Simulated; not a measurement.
# GaMo3: a trial structure relaxed

Aim: relax a trial structure of GaMo3 and see where it ends.

Method: DFT PBE, scalar-relativistic, plane waves, PAW.

1 further run of the same task is left out (it didn't finish).

## (1) Starting point

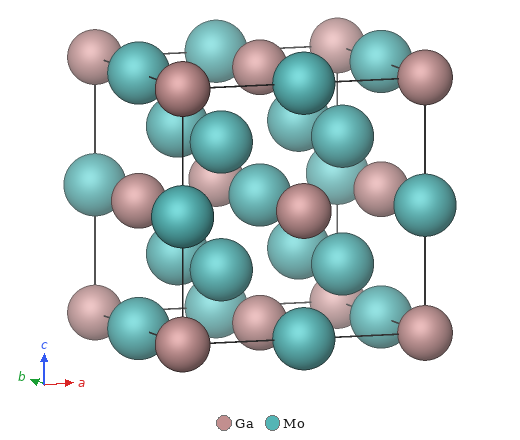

The starting structure, seen slightly off an axis (gallium pink, molybdenum teal). Atoms on the faces are drawn again on the opposite ones. The cell drawn here is the conventional one.

Structure file:

```
CELL_PARAMETERS angstrom
0.00000 3.31254 3.31254
3.31254 0.00000 3.31254
3.31254 3.31254 0.00000
ATOMIC_POSITIONS crystal
Ga 0.00000 0.00000 0.00000
Mo 0.25000 0.25000 0.25000
Mo 0.50000 0.50000 0.50000
Mo 0.75000 0.75000 0.75000
```

The cell is invented: random cell by space group and Wyckoff sites (Fm-3m, No. 225). Lengths come from tabulated atomic sizes and are only a guess.

## (2) The guess as it stands, on a coarse mesh

The input, input.yaml:

```yaml
crystal:
  lattice:
    - [0.0, 3.31253507, 3.31253507]
    - [3.31253507, 0.0, 3.31253507]
    - [3.31253507, 3.31253507, 0.0]
  atoms:
    - { symbol: Ga, position: [0.0, 0.0, 0.0] }
    - { symbol: Mo, position: [0.25, 0.25, 0.25] }
    - { symbol: Mo, position: [0.5, 0.5, 0.5] }
    - { symbol: Mo, position: [0.75, 0.75, 0.75] }
basis:
  ecutwfc: 420
kpoints:
  mp_grid: { grid: [4, 4, 4] }
hamiltonian:
  xc: pbe
scf:
  occupations: { method: gaussian, width: 0.1 }
  lower_state_search: "off"
output:
  forces: true
  stress: true
  eigenvalues: true
```

Command:

```console
$ dft run input.yaml --threads 1 --pin off --max-ram 2560MiB --backend cpu --events-out ev --progress --plain --runs-dir out
```

Standard output (excerpt; [...] marks lines left out):

```text
Warning: RAYON_NUM_THREADS=1 ignored (pool sized by the plan → 1); use --threads N
[...]
Pseudopotentials: kind: paw
Pseudopotential: Ga, paw, valence charge 13, recommended cutoff 420 eV (normal), Ga.paw
Pseudopotential: Mo, paw, valence charge 14, recommended cutoff 420 eV (normal), Mo.paw
Functional definition: PBE
[...]
Crystal: 4 atoms, lattice volume = 72.696 Å³
Basis set: ecut = 420 eV, 1411 PW (Γ), exchange–correlation on 64×64×64 points (8 copies of the dense FFT grid, shifted against one another)
Bands: 33, of which v1, the nominal top of the filled ones, is band 28 counted from 1 (27 counted from 0)
Symmetry: 48 space group operations
Space group: Fm-3m (ITA 225), of the structure as read, at distance tolerance 4.2e-5 Å
[...]
SCF converged after 6 iterations
Free energy (F): -18649.844700 eV
[...]
E sigma→0 (E₀):  -18649.839664 eV
Entropy (-TS):   -0.010072 eV (-2.518 meV/atom)
Fermi energy:    15.545698 eV
[...]
--- Forces (eV/Å), atoms counted from 1 ---
  atom   1  Ga     0.00000000    -0.00000000     0.00000000
  atom   2  Mo    -0.00000000    -0.00000000    -0.00000000
  atom   3  Mo     0.00000000     0.00000000     0.00000000
  atom   4  Mo     0.00000000    -0.00000000    -0.00000000
[...]
--- Stress (GPa, compression-positive) ---
      -24.800889       0.000000      -0.000000
        0.000000     -24.800889      -0.000000
        0.000000       0.000000     -24.800889
  P = ⅓ Tr σ = -24.8009 GPa (-248.009 kbar)
--- Band table (eV; the first three rows and the last of 8) ---
[...]
```

Run time: 1.1 s. Hardware: 1 thread of Arm Neoverse V2, shared host; peak memory 0.31 GiB.

From the probe: pressure -24.8 GPa, largest force 0.00 eV/Å, gap on this mesh none (metal). A cheap, loose relaxation comes first.

## (3) A loose first relaxation

Edit input.yaml of step 2 so:

```diff
@@ -23 +23,6 @@
   eigenvalues: true
+relax:
+  adjacent_minimum: "off"
+  f_tol: 0.04
+  max_steps: 70
+  cell: { stress_tol: 0.4 }
```

Command:

```console
$ dft run input.yaml --threads 1 --pin off --max-ram 2560MiB --backend cpu --events-out ev --progress --plain --runs-dir out
```

Standard output:

```text
Warning: RAYON_NUM_THREADS=1 ignored (pool sized by the plan → 1); use --threads N
Engine: dft, aarch64-unknown-linux-gnu
[... 4 set-up lines as earlier in the session ...]
  parameter kappa = 0.804
  parameter beta = 0.06672455060314922
  exchange = pbe_x(kappa = kappa, mu = beta*pi^2/3)
  correlation = pbe_c(beta = beta)
Crystal: 4 atoms, lattice volume = 72.696 Å³
Basis set: ecut = 420 eV, 1411 PW (Γ), exchange–correlation on 64×64×64 points (8 copies of the dense FFT grid, shifted against one another)
Bands: 33, of which v1, the nominal top of the filled ones, is band 28 counted from 1 (27 counted from 0)
[... 2 set-up lines as earlier in the session ...]
k-points: 8 of 64
Non-local potential: Ga, projectors of the file, l = 0: 2, l = 1: 2, l = 2: 3, l = 3: 1
Non-local potential: Mo, projectors of the file, l = 0: 3, l = 1: 2, l = 2: 2, l = 3: 1
PAW form: soft (Blöchl's): semilocal exchange-correlation on the pseudo side does not see the compensation charge
PAW one-centre angular grid: Ga, 590 points (default); XC on 64 Gauss nodes
PAW one-centre angular grid: Mo, 590 points (default); XC on 64 Gauss nodes
Initial density: superposition of atomic densities (neutral atoms: chi_scale 0, normalization atom), corrected by the library's trained network
Initial wavefunctions: pseudopotential atomic-orbital guess
Functional: x = pbe(κ = 0.804, μ = 0.2195149727645171), c = pbe(β = 0.06672455060314922)
SCF iter   1: F=—  HF=-18649.843914 eV  |F-HF|=—  |Δ(HF+E_count)|=         —  Δρ=7.37e-3  dr2=1.70e-2  ethr=1.77e-3  ⟨swp⟩=4.9  Hψ=890  notcnv=0
preconditioner: auto → none  [insulator: Δε(μ)=0.284 eV  Ē_g=7.631 eV  σ=0.100 eV  W_gap=0.74  n_scr=14 (ndim 8)  ℏωp=24.2 eV  f_vac=0.000  D(μ)=2.05/eV (n_scr^D=14)  ε∞_Penn≈11.1]
SCF iter   2: F=—  HF=-18649.844827 eV  |F-HF|=—  |Δ(HF+E_count)|=   9.13e-4  Δρ=3.48e-3  dr2=2.89e-3  ethr=3.10e-5  ⟨swp⟩=2.0  Hψ=403  notcnv=0
SCF iter   3: F=—  HF=-18649.844824 eV  |F-HF|=—  |Δ(HF+E_count)|=   2.81e-6  Δρ=1.27e-3  dr2=6.38e-4  ethr=5.25e-6  ⟨swp⟩=2.0  Hψ=377  notcnv=0
SCF iter   4: F=—  HF=-18649.844720 eV  |F-HF|=—  |Δ(HF+E_count)|=   1.05e-4  Δρ=1.71e-4  dr2=1.17e-5  ethr=1.16e-6  ⟨swp⟩=2.0  Hψ=377  notcnv=0
SCF iter   5: F=—  HF=-18649.844700 eV  |F-HF|=—  |Δ(HF+E_count)|=   2.01e-5  Δρ=4.23e-5  dr2=8.04e-7  ethr=2.13e-8  ⟨swp⟩=2.1  Hψ=372  notcnv=0
SCF iter   6: F=-18649.844700 eV  HF=-18649.844700 eV  |F-HF|=5.54e-9  |Δ(HF+E_count)|=   8.89e-8  Δρ=1.19e-5  dr2=4.51e-8  ethr=1.82e-10  ⟨swp⟩=5.6  Hψ=910  notcnv=0
SCF 1 converged in 6 iterations: F = -18649.844700 eV  dr2 = 4.51e-8
relax step   1: F+E_penalty+E_count = -18649.84469984 eV  Δ(F+E_penalty+E_count) = +0.000e0 eV  max|allowed force component| = 1.850e-17 eV/Å  Δτ_max = 0.0000 Å  P = -24.801 GPa  Ω = 72.696 Å³  (6 SCF iters, dr2 threshold 1.00e-7 eV, accepted)
Crystal: 4 atoms, lattice volume = 62.574 Å³
Basis set: ecut = 420 eV, 1243 PW (Γ), exchange–correlation on 64×64×64 points (8 copies of the dense FFT grid, shifted against one another)
Initial density: handed on by an earlier stage of this run
Initial wavefunctions: those handed on with the density
iter 1 solved again at ethr=9.81e-5 eV; its pass at ethr=3.10e-3 eV (dr2=5.39e-2 eV) is discarded
SCF iter   1: F=—  HF=-18650.814955 eV  |F-HF|=—  |Δ(HF+E_count)|=         —  Δρ=9.23e-3  dr2=5.41e-2  ethr=9.81e-5  ⟨swp⟩=1.0  Hψ=1396  notcnv=0
preconditioner: auto → none  [insulator: Δε(μ)=0.178 eV  Ē_g=8.251 eV  σ=0.100 eV  W_gap=0.51  n_scr=14 (ndim 8)  ℏωp=26.1 eV  f_vac=0.000  D(μ)=1.42/eV (n_scr^D=14)  ε∞_Penn≈11.0]
SCF iter   2: F=—  HF=-18650.808738 eV  |F-HF|=—  |Δ(HF+E_count)|=   6.22e-3  Δρ=4.41e-3  dr2=5.21e-3  ethr=9.81e-5  ⟨swp⟩=2.0  Hψ=382  notcnv=0
SCF iter   3: F=—  HF=-18650.809517 eV  |F-HF|=—  |Δ(HF+E_count)|=   7.79e-4  Δρ=1.95e-3  dr2=1.06e-3  ethr=9.47e-6  ⟨swp⟩=2.0  Hψ=378  notcnv=0
SCF iter   4: F=—  HF=-18650.809848 eV  |F-HF|=—  |Δ(HF+E_count)|=   3.32e-4  Δρ=4.59e-4  dr2=6.83e-5  ethr=1.92e-6  ⟨swp⟩=2.0  Hψ=383  notcnv=0
SCF iter   5: F=—  HF=-18650.809802 eV  |F-HF|=—  |Δ(HF+E_count)|=   4.66e-5  Δρ=1.01e-4  dr2=1.58e-6  ethr=1.24e-7  ⟨swp⟩=2.0  Hψ=370  notcnv=0
SCF iter   6: F=-18650.809803 eV  HF=-18650.809803 eV  |F-HF|=1.15e-8  |Δ(HF+E_count)|=   9.45e-7  Δρ=1.71e-5  dr2=4.70e-8  ethr=7.27e-10  ⟨swp⟩=5.0  Hψ=1074  notcnv=0
the search or the solves at the SCF's close seem to have found levels that the self-consistency loop had missed (the run counts 1). By its estimate they hold under 1e-12 electrons; where the run keeps them, the occupations were computed again with them
SCF 2 converged in 6 iterations: F = -18650.809803 eV  dr2 = 4.70e-8
relax step   2: F+E_penalty+E_count = -18650.80980264 eV  Δ(F+E_penalty+E_count) = -9.651e-1 eV  max|allowed force component| = 1.214e-16 eV/Å  Δτ_max = 0.0000 Å  P = -2.252 GPa  Ω = 62.574 Å³  energy of the carried Pulay correction = +2.696e-3 eV  (6 SCF iters, dr2 threshold 4.00e-7 eV, accepted)
Crystal: 4 atoms, lattice volume = 61.717 Å³
iter 1 solved again at ethr=6.79e-7 eV; its pass at ethr=3.10e-3 eV (dr2=3.74e-4 eV) is discarded
SCF iter   1: F=—  HF=-18650.814142 eV  |F-HF|=—  |Δ(HF+E_count)|=         —  Δρ=8.26e-4  dr2=3.59e-4  ethr=6.79e-7  ⟨swp⟩=2.0  Hψ=1353  notcnv=0
preconditioner: auto → Kerker (q_TF=auto, 2.676 Å⁻¹)  [metal: Δε(μ)=0.116 eV  Ē_g=8.249 eV  σ=0.100 eV  W_gap=0.46  n_scr=14 (ndim 8)  ℏωp=26.3 eV  f_vac=0.000  D(μ)=1.58/eV (n_scr^D=14)]
SCF iter   2: F=—  HF=-18650.814146 eV  |F-HF|=—  |Δ(HF+E_count)|=   4.62e-6  Δρ=5.07e-4  dr2=1.14e-4  ethr=6.52e-7  ⟨swp⟩=1.0  Hψ=264  notcnv=0
SCF iter   3: F=—  HF=-18650.814154 eV  |F-HF|=—  |Δ(HF+E_count)|=   7.89e-6  Δρ=1.06e-4  dr2=6.45e-6  ethr=2.08e-7  ⟨swp⟩=2.0  Hψ=367  notcnv=0
SCF iter   4: F=—  HF=-18650.814150 eV  |F-HF|=—  |Δ(HF+E_count)|=   3.71e-6  Δρ=3.20e-5  dr2=6.00e-7  ethr=1.17e-8  ⟨swp⟩=2.0  Hψ=377  notcnv=0
iter 5 did not close the SCF: its close was put off for the readings that it lacked (scf_convergence_deferred on its scf_iter line)
SCF iter   5: F=-18650.814150 eV  HF=-18650.814150 eV  |F-HF|=1.58e-8  |Δ(HF+E_count)|=   4.91e-9  Δρ=1.37e-5  dr2=5.61e-8  ethr=1.09e-9  ⟨swp⟩=2.0  Hψ=383  notcnv=0
SCF iter   6: F=-18650.814150 eV  HF=-18650.814150 eV  |F-HF|=1.46e-10  |Δ(HF+E_count)|=   3.79e-9  Δρ=1.75e-6  dr2=1.54e-9  ethr=1.02e-10  ⟨swp⟩=2.0  Hψ=807  notcnv=0
SCF 3 converged in 6 iterations: F = -18650.814150 eV  dr2 = 1.54e-9
relax step   3: F+E_penalty+E_count = -18650.81415046 eV  Δ(F+E_penalty+E_count) = -4.348e-3 eV  max|allowed force component| = 1.388e-16 eV/Å  Δτ_max = 0.0000 Å  P = +0.758 GPa  Ω = 61.717 Å³  energy of the carried Pulay correction = +2.943e-3 eV  (6 SCF iters, dr2 threshold 4.00e-7 eV, accepted)
Crystal: 4 atoms, lattice volume = 61.930 Å³
iter 1 solved again at ethr=4.73e-8 eV; its pass at ethr=3.10e-3 eV (dr2=2.60e-5 eV) is discarded
SCF iter   1: F=—  HF=-18650.814582 eV  |F-HF|=—  |Δ(HF+E_count)|=         —  Δρ=2.06e-4  dr2=2.24e-5  ethr=4.73e-8  ⟨swp⟩=3.1  Hψ=1362  notcnv=0
preconditioner: auto → Kerker (q_TF=auto, 2.675 Å⁻¹)  [metal: Δε(μ)=0.114 eV  Ē_g=8.228 eV  σ=0.100 eV  W_gap=0.45  n_scr=14 (ndim 8)  ℏωp=26.3 eV  f_vac=0.000  D(μ)=1.57/eV (n_scr^D=14)]
SCF iter   2: F=—  HF=-18650.814583 eV  |F-HF|=—  |Δ(HF+E_count)|=   7.19e-7  Δρ=1.27e-4  dr2=7.45e-6  ethr=4.06e-8  ⟨swp⟩=1.0  Hψ=264  notcnv=0
iter 3 did not close the SCF: its close was put off for the readings that it lacked (scf_convergence_deferred on its scf_iter line)
SCF iter   3: F=-18650.814583 eV  HF=-18650.814583 eV  |F-HF|=4.37e-7  |Δ(HF+E_count)|=   4.19e-7  Δρ=2.33e-5  dr2=2.36e-7  ethr=1.35e-8  ⟨swp⟩=2.0  Hψ=371  notcnv=0
iter 4 did not close the SCF: its close was put off for the readings that it lacked (scf_convergence_deferred on its scf_iter line)
SCF iter   4: F=-18650.814583 eV  HF=-18650.814583 eV  |F-HF|=4.56e-9  |Δ(HF+E_count)|=   1.31e-7  Δρ=7.03e-6  dr2=1.82e-8  ethr=4.29e-10  ⟨swp⟩=2.0  Hψ=381  notcnv=0
iter 5 did not close the SCF: its close was put off for the readings that it lacked (scf_convergence_deferred on its scf_iter line)
SCF iter   5: F=-18650.814583 eV  HF=-18650.814583 eV  |F-HF|=2.36e-10  |Δ(HF+E_count)|=   3.74e-9  Δρ=2.52e-6  dr2=1.69e-9  ethr=3.31e-11  ⟨swp⟩=2.4  Hψ=442  notcnv=0
SCF iter   6: F=-18650.814583 eV  HF=-18650.814583 eV  |F-HF|=1.46e-11  |Δ(HF+E_count)|=  1.64e-10  Δρ=3.55e-7  dr2=6.52e-11  ethr=3.08e-12  ⟨swp⟩=1.0  Hψ=657  notcnv=0
SCF 4 converged in 6 iterations: F = -18650.814583 eV  dr2 = 6.52e-11
relax step   4: F+E_penalty+E_count = -18650.81458331 eV  Δ(F+E_penalty+E_count) = -4.328e-4 eV  max|allowed force component| = 1.272e-16 eV/Å  Δτ_max = 0.0000 Å  P = -0.013 GPa  Ω = 61.930 Å³  energy of the carried Pulay correction = +2.881e-3 eV  (6 SCF iters, dr2 threshold 4.00e-7 eV, accepted)
Basis set: ecut = 420 eV, 1243 PW (Γ), exchange–correlation on 60×60×60 points (8 copies of the dense FFT grid, shifted against one another)
Initial wavefunctions: pseudopotential atomic-orbital guess (no wavefunctions were taken with the density)
iter 1 solved again at ethr=3.17e-8 eV; its pass at ethr=3.10e-3 eV (dr2=1.74e-5 eV) is discarded
SCF iter   1: F=—  HF=-18650.811436 eV  |F-HF|=—  |Δ(HF+E_count)|=         —  Δρ=3.21e-4  dr2=1.10e-5  ethr=3.17e-8  ⟨swp⟩=3.0  Hψ=1610  notcnv=0
preconditioner: auto → Kerker (q_TF=auto, 2.675 Å⁻¹)  [metal: Δε(μ)=0.114 eV  Ē_g=8.229 eV  σ=0.100 eV  W_gap=0.45  n_scr=14 (ndim 8)  ℏωp=26.3 eV  f_vac=0.000  D(μ)=1.57/eV (n_scr^D=14)]
SCF iter   2: F=—  HF=-18650.811429 eV  |F-HF|=—  |Δ(HF+E_count)|=   7.27e-6  Δρ=2.15e-4  dr2=8.61e-6  ethr=2.01e-8  ⟨swp⟩=2.0  Hψ=304  notcnv=0
SCF iter   3: F=—  HF=-18650.811431 eV  |F-HF|=—  |Δ(HF+E_count)|=   2.33e-6  Δρ=5.38e-5  dr2=4.27e-7  ethr=1.57e-8  ⟨swp⟩=2.0  Hψ=330  notcnv=0
SCF iter   4: F=—  HF=-18650.811428 eV  |F-HF|=—  |Δ(HF+E_count)|=   3.20e-6  Δρ=1.22e-5  dr2=5.81e-8  ethr=7.77e-10  ⟨swp⟩=2.0  Hψ=465  notcnv=0
iter 5 did not close the SCF: its close was put off for the readings that it lacked (scf_convergence_deferred on its scf_iter line)
SCF iter   5: F=-18650.811428 eV  HF=-18650.811428 eV  |F-HF|=5.46e-10  |Δ(HF+E_count)|=   5.97e-8  Δρ=2.37e-6  dr2=2.24e-9  ethr=1.06e-10  ⟨swp⟩=2.0  Hψ=377  notcnv=0
SCF iter   6: F=-18650.811428 eV  HF=-18650.811428 eV  |F-HF|=1.82e-11  |Δ(HF+E_count)|=   1.07e-9  Δρ=3.09e-7  dr2=3.92e-11  ethr=4.07e-12  ⟨swp⟩=2.1  Hψ=882  notcnv=0
SCF 5 converged in 6 iterations: F = -18650.811428 eV  dr2 = 3.92e-11
relax step   5: F+E_penalty+E_count = -18650.81142775 eV  Δ(F+E_penalty+E_count) = +3.156e-3 eV  max|allowed force component| = 1.365e-16 eV/Å  Δτ_max = 0.0000 Å  P = -0.011 GPa  Ω = 61.930 Å³  stress off target by 1.10e-2 GPa  SCF on the basis re-selected at this cell (its energy is not comparable with the rows above)  (6 SCF iters)
basis re-selected at this cell: Δ(F+E_penalty+E_count) = +3.156e-3 eV, ΔP = +0.002 GPa vs the last step (what re-selecting the basis moved, of the pressure what is left beyond the Pulay correction that the steps carried, after the strain that the cell walked since its last selection, with what the two solves' SCF thresholds leave and, on support functions, any second-order correction that the steps lacked; it is no measure of the basis error at this ecutwfc). The dense FFT grid was sized anew with the basis: this SCF ran on 30×30×30 points, the steps before it on 32×32×32, so part of this shift can come from that change (see relax.cell in the input reference). This SCF's stress stands 1.10e-2 GPa from its target on what of the cell is left free (relax.cell.stress_tol is 4.00e-1 GPa) and its largest allowed force component is 1.36e-16 eV/Å (relax.f_tol is 4.00e-2 eV/Å): within both
SCF converged after 6 iterations
Free energy (F): -18650.811428 eV
Harris-Foulkes:  -18650.811428 eV  (|F-HF|=1.82e-11)
Internal energy: -18650.803592 eV  (E = F + TS)
E sigma→0 (E₀):  -18650.807510 eV
Entropy (-TS):   -0.007836 eV (-1.959 meV/atom)
Fermi energy:    18.988618 eV
--- Per-component energies (eV) ---
  E_band       = -160.148117
  E_kinetic    = 1440.677598
  E_local      = -3972.470493  (includes V_loc(G=0)·N_el)
  E_nonlocal   = 854.006985
  E_hartree    = 1553.284922
  E_xc         = -620.192456
  E_vxc        = -745.963910  (∫ρ·V_xc dr)
  E_paw        = -11592.795769  (= ΣΔE_a)
  E_vpaw       = -842.968265  (= ΣTr[D̂ρ^β])
  E_aug_tail   = 0.000010  (compensation charges beyond the density's cutoff)
  E_ewald      = -6313.314389
  E_smearing   = -0.007836  (= −TS)
  E_closure    = 0.000000  (closes the sum)
  Σ components = -18650.811428   (vs F -18650.811428, Δ=0.00e0)
--- Forces (eV/Å), atoms counted from 1 ---
  atom   1  Ga     0.00000000    -0.00000000     0.00000000
  atom   2  Mo     0.00000000     0.00000000     0.00000000
  atom   3  Mo     0.00000000     0.00000000    -0.00000000
  atom   4  Mo    -0.00000000    -0.00000000    -0.00000000
  max |Σ_I F_I| component: 2.78e-17 eV/Å
--- Stress (GPa, compression-positive) ---
       -0.010995       0.000000       0.000000
        0.000000      -0.010995      -0.000000
        0.000000      -0.000000      -0.010995
  P = ⅓ Tr σ = -0.0110 GPa (-0.110 kbar)
--- Band table (eV; the first three rows and the last of 8) ---
  k-point 0: bands = ["-42.1592", "-41.7476", "-41.7327", "-16.3919", "-16.3919", "-16.3919", "-16.0138", "-16.0138", "-16.0138", "-15.5873", "-15.5873", "-15.5873", "4.4207", "4.4207", "4.4207", "4.4326", "4.4326", "9.7440", "14.8709", "14.8709", "15.2975", "15.2975", "15.2975", "17.0957", "17.0957", "17.0957", "20.7783", "20.7783", "20.7783", "21.0147", "21.0147", "21.6988", "21.6988"]
  k-point 1: bands = ["-42.1329", "-41.7585", "-41.7492", "-16.4496", "-16.4496", "-16.4345", "-15.9544", "-15.9544", "-15.8688", "-15.6954", "-15.5881", "-15.5881", "4.4106", "4.4183", "4.4183", "4.4426", "4.4426", "10.5065", "14.7119", "14.7369", "14.7369", "16.1197", "16.1197", "16.7430", "17.0771", "17.0771", "19.2657", "19.5916", "19.5916", "20.8720", "20.8720", "21.5444", "21.5444"]
  k-point 2: bands = ["-42.1030", "-41.7804", "-41.7583", "-16.4952", "-16.4952", "-16.4154", "-15.9086", "-15.9086", "-15.9063", "-15.6821", "-15.5873", "-15.5873", "4.4020", "4.4158", "4.4158", "4.4522", "4.4522", "11.6144", "13.9150", "14.9686", "14.9686", "16.2701", "16.2819", "16.2819", "17.6549", "17.6549", "18.5667", "18.5667", "18.8764", "20.8370", "20.8370", "20.9018", "20.9018"]
  k-point 7: bands = ["-42.0821", "-41.7801", "-41.7801", "-16.6288", "-16.4340", "-16.4340", "-16.0510", "-15.7597", "-15.7579", "-15.6556", "-15.6556", "-15.6033", "4.4034", "4.4034", "4.4146", "4.4432", "4.4552", "11.6042", "14.5014", "14.5014", "15.7185", "16.3281", "16.6057", "17.0176", "17.0176", "17.8568", "17.8568", "18.9898", "19.4435", "19.8970", "20.3595", "20.6474", "20.6474"]
--- Relaxed structure (4 steps of the walk, 4 accepted, 1 SCFs on fresh bases) ---
  F+E_penalty+E_count = -18650.81142775 eV   max|allowed force component| = 1.365e-16 eV/Å   (the final SCF, on the basis selected at the relaxed cell)
  cell:  # Å, volume = 61.9303 Å³
    - [1.3837119676832087e-33, 3.140203654952601, 3.140203654952601]
    - [3.140203654952601, 1.1898489848691341e-33, 3.140203654952601]
    - [3.140203654952601, 3.140203654952601, 7.119588188151378e-34]
  atoms:
    - { symbol: Ga, position: [-2.5033417528288206e-34, 1.0958720610421658e-33, -2.3909213248269845e-34] }
    - { symbol: Mo, position: [0.25, 0.25, 0.25] }
    - { symbol: Mo, position: [0.5, 0.5, 0.5] }
    - { symbol: Mo, position: [0.7500000000000001, 0.7500000000000001, 0.7500000000000001] }
```

Run time: 6 s. Hardware: 1 thread of Arm Neoverse V2, shared host; peak memory 0.33 GiB.

Relaxation path:

| step | energy from step 1 (eV/cell) | largest force component (eV/Å) | pressure (GPa) | volume (Å³) |
| --- | --- | --- | --- | --- |
| 1 | 0.0000 | 0.0000 | -24.80 | 72.70 |
| 2 | -0.9651 | 0.0000 | -2.25 | 62.57 |
| 3 | -0.9694 | 0.0000 | 0.76 | 61.72 |
| 4 | -0.9699 | 0.0000 | -0.01 | 61.93 |
| 5 | -0.9667 | 0.0000 | -0.01 | 61.93 |

Step 1 is the start. Step 5 repeats the geometry before it on a plane-wave basis chosen anew for that cell, so its energy need not be comparable with the rows above.

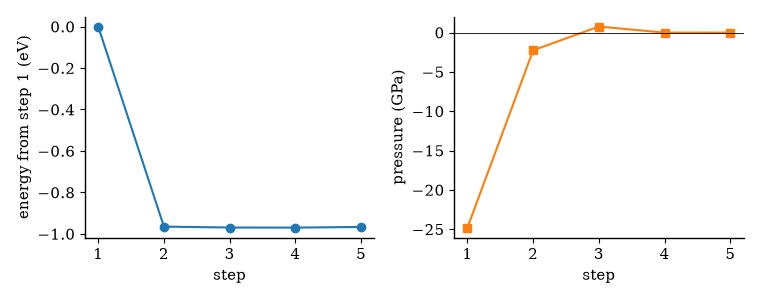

Energy and pressure along the relaxation.

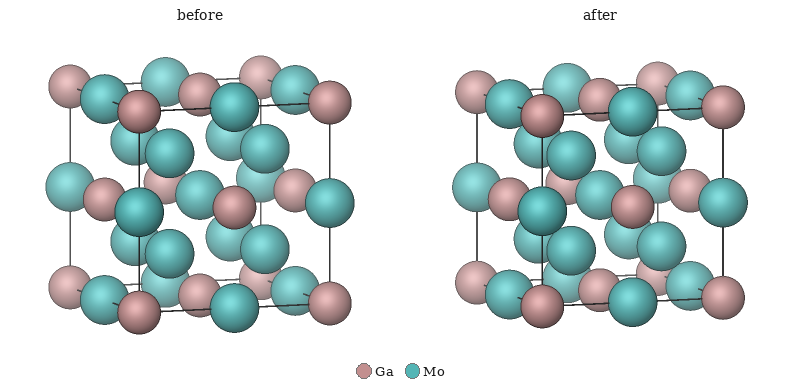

Before and after, at one scale.

Lengths and angles in the start's conventional setting:

|  | before | after | change |
| --- | --- | --- | --- |
| a (Å) | 6.625 | 6.280 | -5.2 % |
| b (Å) | 6.625 | 6.280 | -5.2 % |
| c (Å) | 6.625 | 6.280 | -5.2 % |
| volume (Å³/atom) | 18.17 | 15.48 | -14.8 % |
| shortest distance (Å) | 2.869 | 2.719 | -5.2 % |
| space group (0.01 Å) | Fm-3m | Fm-3m | same |

The run keeps the 48 symmetry operations of the start, so it could not have lowered the symmetry.

[end of part 1 of 3]
